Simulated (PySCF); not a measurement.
# C3H6O2 (1,3-dioxolane): levels of theory compared

We compute a comparison of 4 runs (HF/def2-SVP, B3LYP/6-31G*, PBE/def2-SVP, CCSD(T)/6-31G*) of C3H6O2 (1,3-dioxolane). Input form: a Python script.

The results are computed with PySCF 2.14.0.

1 further run of the same task is left out (set aside as unsound or not needed).

## 1. The structure to begin with

C3H6O2: 11 atoms, total charge 0, spin state singlet. SMILES: `C1COCO1`. The coordinates come from a PBE0-D4/def2-TZVP relaxation. This is one conformer, not always the lowest.

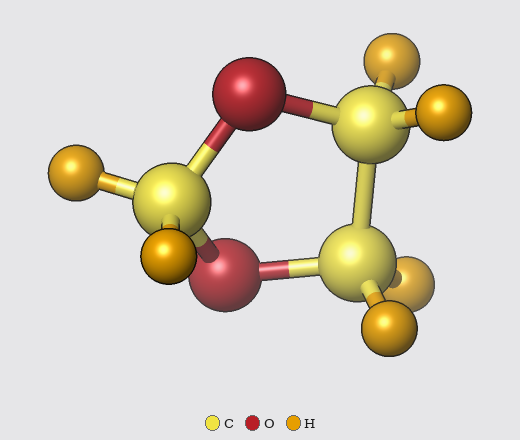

The structure, seen from a chosen angle (carbon yellow, oxygen red, hydrogen amber).

## 2. Energy and gradient at HF/def2-SVP (run 1)

mol.xyz reads:

```xyz
11
C3H6O2
C      0.016870     1.007810    -0.451330
C     -0.004790    -0.434120    -0.952120
O     -0.587630    -1.133270     0.127610
C     -0.067020    -0.497850     1.254910
O     -0.003650     0.876750     0.961780
H      0.913380     1.547890    -0.769090
H     -0.868390     1.566670    -0.769480
H     -0.617960    -0.586160    -1.839710
H      1.011500    -0.804150    -1.145340
H      0.943920    -0.877910     1.481700
H     -0.736210    -0.665670     2.101080
```

input.py reads:

```python
# 1,3-dioxolane
from pyscf import gto

mol = gto.M(
    atom='mol.xyz',
    verbose=3,
    spin=0,
    max_memory=1860,
    basis='def2-svp',
    charge=0,
)

mf = mol.RHF()
mf.conv_tol = 1e-10
mf.kernel()
if not mf.converged:
    mf = mf.newton().run(mf.mo_coeff, mf.mo_occ)

e_final = mf.e_tot
print(f'total energy: {e_final:.8f} hartree')
grad = mf.nuc_grad_method().kernel()
mf.analyze()
```

Run with:

```
$ OMP_NUM_THREADS=1 python input.py
```

What it wrote:

```text
converged SCF energy = -266.589257027849
[... 10 lines left out ...]
MO #1   energy= -20.5622722757627  occ= 2
[... 8 lines left out ...]
MO #10  energy= -0.848641578410379 occ= 2
[... 8 lines left out ...]
MO #19  energy= -0.447934464709877 occ= 2
[... 8 lines left out ...]
MO #28  energy= 0.310321060217257  occ= 0
[... 8 lines left out ...]
MO #37  energy= 0.762339660537095  occ= 0
[... 8 lines left out ...]
MO #46  energy= 0.92070976663906   occ= 0
[... 8 lines left out ...]
MO #55  energy= 1.56082400950963   occ= 0
[... 8 lines left out ...]
MO #64  energy= 1.98096285788994   occ= 0
[... 8 lines left out ...]
MO #73  energy= 2.18261004944806   occ= 0
[... 8 lines left out ...]
MO #82  energy= 2.70029972142726   occ= 0
[... 8 lines left out ...]
MO #91  energy= 3.32553180851833   occ= 0
[... 8 lines left out ...]
MO #100 energy= 3.9536614089015    occ= 0
[... 12 lines left out ...]
Dipole moment(X, Y, Z, Debye):  0.94220,  0.08486, -1.42979
```

Run time: 24 s. Hardware: 1 thread of Intel Xeon at 2.50GHz (Skylake/Cascade Lake), shared host; peak memory 0.22 GiB.

## 3. Energy and gradient at B3LYP/6-31G(d) (spherical functions) (run 2)

job.py reads:

```python
# 1,3-dioxolane
from pyscf import gto, dft

mol = gto.M(
    atom='''
C      0.031880     1.904485    -0.852890
C     -0.009052    -0.820368    -1.799246
O     -1.110460    -2.141570     0.241148
C     -0.126649    -0.940800     2.371436
O     -0.006898     1.656817     1.817501
H      1.726038     2.925088    -1.453369
H     -1.641019     2.960577    -1.454106
H     -1.167775    -1.107682    -3.476548
H      1.911458    -1.519623    -2.164379
H      1.783750    -1.659009     2.800007
H     -1.391235    -1.257934     3.970466
''',
    basis='6-31g*',
    max_memory=1860,
    spin=0,
    verbose=3,
    unit='bohr',
)

mf = dft.RKS(mol)
mf.xc = 'b3lyp'
mf.grids.level = 5
mf.conv_tol = 1e-10
mf.kernel()
if not mf.converged:
    mf = mf.newton().run(mf.mo_coeff, mf.mo_occ)

etot = mf.e_tot
print('E = %.10f Eh' % etot)
grad = mf.nuc_grad_method().kernel()
mf.analyze()
```

Run with:

```
$ OMP_NUM_THREADS=1 python job.py
```

What it wrote:

```text
converged SCF energy = -268.339217032428
[... 14 lines left out ...]
MO #5   energy= -10.2291859420067  occ= 2
[... 6 lines left out ...]
MO #12  energy= -0.509290084469675 occ= 2
[... 6 lines left out ...]
MO #19  energy= -0.273269665648205 occ= 2
[... 6 lines left out ...]
MO #26  energy= 0.158478224329883  occ= 0
[... 6 lines left out ...]
MO #33  energy= 0.522311486630535  occ= 0
[... 6 lines left out ...]
MO #40  energy= 0.778461992506827  occ= 0
[... 6 lines left out ...]
MO #47  energy= 0.919595513681729  occ= 0
[... 6 lines left out ...]
MO #54  energy= 1.28801166729274   occ= 0
[... 6 lines left out ...]
MO #61  energy= 1.8148356601199    occ= 0
[... 6 lines left out ...]
MO #68  energy= 2.08040930276952   occ= 0
[... 6 lines left out ...]
MO #75  energy= 2.47370952210498   occ= 0
[... 6 lines left out ...]
MO #82  energy= 2.98857330406443   occ= 0
[... 12 lines left out ...]
Dipole moment(X, Y, Z, Debye):  0.71053,  0.05754, -1.21350
```

It took 66 s on 1 thread of Intel Xeon at 2.50GHz (Skylake/Cascade Lake), shared host; peak memory 0.84 GiB.

Run 3 isn't shown in full; the table further down has it.

## 4. The energy at CCSD(T)/6-31G(d) (spherical functions) (run 4)

input.py reads:

```python
from pyscf import gto, scf, cc

molecule = gto.M(
    atom=[
    ('C', (0.016870, 1.007810, -0.451330)),
    ('C', (-0.004790, -0.434120, -0.952120)),
    ('O', (-0.587630, -1.133270, 0.127610)),
    ('C', (-0.067020, -0.497850, 1.254910)),
    ('O', (-0.003650, 0.876750, 0.961780)),
    ('H', (0.913380, 1.547890, -0.769090)),
    ('H', (-0.868390, 1.566670, -0.769480)),
    ('H', (-0.617960, -0.586160, -1.839710)),
    ('H', (1.011500, -0.804150, -1.145340)),
    ('H', (0.943920, -0.877910, 1.481700)),
    ('H', (-0.736210, -0.665670, 2.101080)),
],
    spin=0,
    basis='6-31g*',
    verbose=3,
    max_memory=1860,
)

myscf = scf.RHF(molecule)
myscf.conv_tol = 1e-10
myscf.kernel()
if not myscf.converged:
    myscf = myscf.newton().run(myscf.mo_coeff, myscf.mo_occ)

mycc = cc.CCSD(myscf, frozen=5)
mycc.kernel()
e_t = mycc.ccsd_t()
energy = mycc.e_tot + e_t
print('E(%s) = %.9f' % ('CCSD(T)', energy))
myscf.analyze()
```

Run with:

```
$ OMP_NUM_THREADS=1 python input.py
```

What it wrote:

```text
converged SCF energy = -266.790183289387
E(CCSD) = -267.5557697748841  E_corr = -0.7655864854968413
CCSD(T) correction = -0.0212746108329957
E(CCSD(T)) = -267.577044386
**** MO energy ****
MO #1   energy= -20.5723388438952  occ= 2
MO #2   energy= -20.5634937097916  occ= 2
MO #3   energy= -11.3261975781386  occ= 2
MO #4   energy= -11.2841731703527  occ= 2
MO #5   energy= -11.2805656394329  occ= 2
MO #6   energy= -1.44782540341167  occ= 2
MO #7   energy= -1.33634945531598  occ= 2
MO #8   energy= -1.03466487329463  occ= 2
MO #9   energy= -0.869456728671091 occ= 2
MO #10  energy= -0.853909041219723 occ= 2
MO #11  energy= -0.719715352274359 occ= 2
MO #12  energy= -0.708697236938262 occ= 2
MO #13  energy= -0.63787942733513  occ= 2
MO #14  energy= -0.614768354656008 occ= 2
MO #15  energy= -0.581983278851542 occ= 2
MO #16  energy= -0.563692114802589 occ= 2
MO #17  energy= -0.514790737183703 occ= 2
MO #18  energy= -0.497703069669518 occ= 2
MO #19  energy= -0.443507025345645 occ= 2
MO #20  energy= -0.420164123145872 occ= 2
MO #21  energy= 0.232005313038317  occ= 0
MO #22  energy= 0.271518954629318  occ= 0
MO #23  energy= 0.28761857951984   occ= 0
MO #24  energy= 0.29989377921244   occ= 0
MO #25  energy= 0.306631860060592  occ= 0
MO #26  energy= 0.318541098413269  occ= 0
MO #27  energy= 0.333018748477466  occ= 0
MO #28  energy= 0.366436496322581  occ= 0
MO #29  energy= 0.416366105647647  occ= 0
MO #30  energy= 0.42977825308152   occ= 0
MO #31  energy= 0.491433010083558  occ= 0
MO #32  energy= 0.732100815272461  occ= 0
MO #33  energy= 0.739273340049101  occ= 0
MO #34  energy= 0.746631741864477  occ= 0
MO #35  energy= 0.789828548150624  occ= 0
MO #36  energy= 0.815798119358343  occ= 0
MO #37  energy= 0.829571177027593  occ= 0
MO #38  energy= 0.877061352661337  occ= 0
MO #39  energy= 0.979911663648505  occ= 0
MO #40  energy= 1.01806246043808   occ= 0
MO #41  energy= 1.03494176364226   occ= 0
MO #42  energy= 1.08817843579287   occ= 0
MO #43  energy= 1.10569563780056   occ= 0
MO #44  energy= 1.12492239792876   occ= 0
MO #45  energy= 1.14119382156935   occ= 0
MO #46  energy= 1.16863169660098   occ= 0
MO #47  energy= 1.19196211110718   occ= 0
MO #48  energy= 1.25640554530403   occ= 0
MO #49  energy= 1.27477693617654   occ= 0
MO #50  energy= 1.30143238097261   occ= 0
MO #51  energy= 1.39086572135153   occ= 0
MO #52  energy= 1.42389133111087   occ= 0
MO #53  energy= 1.53373170021654   occ= 0
MO #54  energy= 1.55714935555575   occ= 0
MO #55  energy= 1.60789671435782   occ= 0
MO #56  energy= 1.67981934292528   occ= 0
MO #57  energy= 1.72005490896125   occ= 0
MO #58  energy= 1.76501041482006   occ= 0
MO #59  energy= 1.98674708500236   occ= 0
MO #60  energy= 2.02384904979081   occ= 0
MO #61  energy= 2.11136256597784   occ= 0
MO #62  energy= 2.15979109131095   occ= 0
MO #63  energy= 2.20412328408703   occ= 0
MO #64  energy= 2.20729618868906   occ= 0
MO #65  energy= 2.30615960603918   occ= 0
MO #66  energy= 2.35386568509553   occ= 0
MO #67  energy= 2.39088817752326   occ= 0
MO #68  energy= 2.41432607431665   occ= 0
MO #69  energy= 2.43486508805102   occ= 0
MO #70  energy= 2.51891081505199   occ= 0
MO #71  energy= 2.58016078630727   occ= 0
MO #72  energy= 2.64167030819116   occ= 0
MO #73  energy= 2.7051073009649    occ= 0
MO #74  energy= 2.77230242844213   occ= 0
MO #75  energy= 2.81738684855991   occ= 0
MO #76  energy= 2.8277590352424    occ= 0
MO #77  energy= 2.90984358968591   occ= 0
MO #78  energy= 3.02108470812531   occ= 0
MO #79  energy= 3.06497058783159   occ= 0
MO #80  energy= 3.1553359816812    occ= 0
MO #81  energy= 3.26567498665789   occ= 0
MO #82  energy= 3.36161847542191   occ= 0
 ** Mulliken atomic charges  **
charge of    0C =      0.05848
charge of    1C =      0.05656
charge of    2O =     -0.45450
charge of    3C =      0.28190
charge of    4O =     -0.47196
charge of    5H =      0.08842
charge of    6H =      0.08953
charge of    7H =      0.10341
charge of    8H =      0.07670
charge of    9H =      0.06740
charge of   10H =      0.10407
Dipole moment(X, Y, Z, Debye):  0.90132,  0.09136, -1.40332
```

Run time: 44 s. Hardware: 1 thread of Intel Xeon at 2.50GHz (Skylake/Cascade Lake), shared host; peak memory 0.42 GiB.

## 5. The series

| run | level | integration grid | task | energy (Eh) | dipole moment (D) of the reference | HOMO energy (eV) | LUMO energy (eV) | wall time |
| --- | --- | --- | --- | --- | --- | --- | --- | --- |
| 1 | HF/def2-SVP | – | gradient | -266.589257 | 1.71 | -11.55 | 4.81 | 24 s |
| 2 | B3LYP/6-31G* (spherical functions) | 5 | gradient | -268.339217 | 1.41 | -6.91 | 2.46 | 66 s |
| 3 | PBE/def2-SVP | 5 | gradient | -267.827354 | 1.33 | -5.63 | 1.01 | 67 s |
| 4 | CCSD(T)/6-31G* (spherical functions) | – | energy | -267.577044 | 1.67 | -11.43 | 6.31 | 44 s |

## 6. Results

```
                                          quantity          value
                               run 4: total energy  -267.57704 Eh
       run 4: dipole moment (Hartree–Fock density)         1.67 D
        run 4: HOMO energy (Hartree–Fock orbitals)      -11.43 eV
        run 4: LUMO energy (Hartree–Fock orbitals)        6.31 eV
      run 4: HOMO–LUMO gap (Hartree–Fock orbitals)       17.75 eV
run 4: correlation energy (5 core orbitals frozen)     -786.9 mEh
                             run 4: (T) correction     -21.27 mEh
                              run 4: T1 diagnostic          0.011
```

What this shows: Over runs 1, 2, 3 the dipole moment (its size) runs from 1.33 D (PBE/def2-SVP) to 1.71 D (HF/def2-SVP). Over runs 1, 2, 3 the HOMO–LUMO gap runs from 6.63 eV (PBE/def2-SVP) to 16.36 eV (HF/def2-SVP). Exact exchange widens orbital gaps. Totals of different functionals can't be ranked against each other. All runs together took 3.3 min, the longest 67 s.
